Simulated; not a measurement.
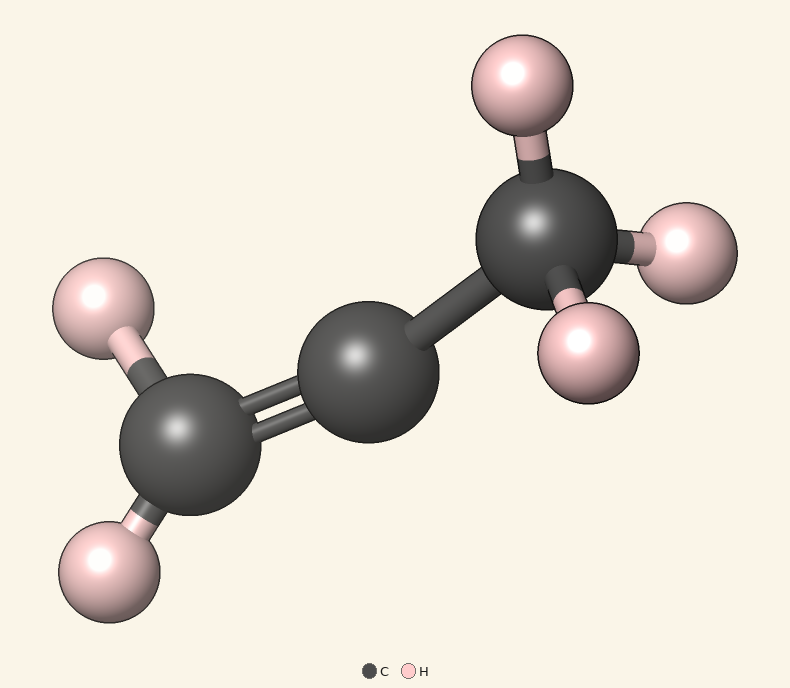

State: charge +1, singlet. Geometry: atoms displaced at random (about 0.1 Å) from a stationary point of GFN2-xTB. Level of theory: RKS PBE0-D4/def2-TZVPP.

What does the calculation give?

The species is C3H5(+) (`C=[C+]C`).
- HOMO energy (Kohn–Sham orbital): −15.73 eV
- LUMO energy (Kohn–Sham orbital): −9.51 eV
- HOMO–LUMO gap: 6.23 eV
- dispersion correction: −5.9 kJ/mol

Cost: the PBE0-D4/def2-TZVPP run behind this (8 atoms in its input) took 1.2 s (wall time) on 4 threads (processor not recorded). The program was a development build.
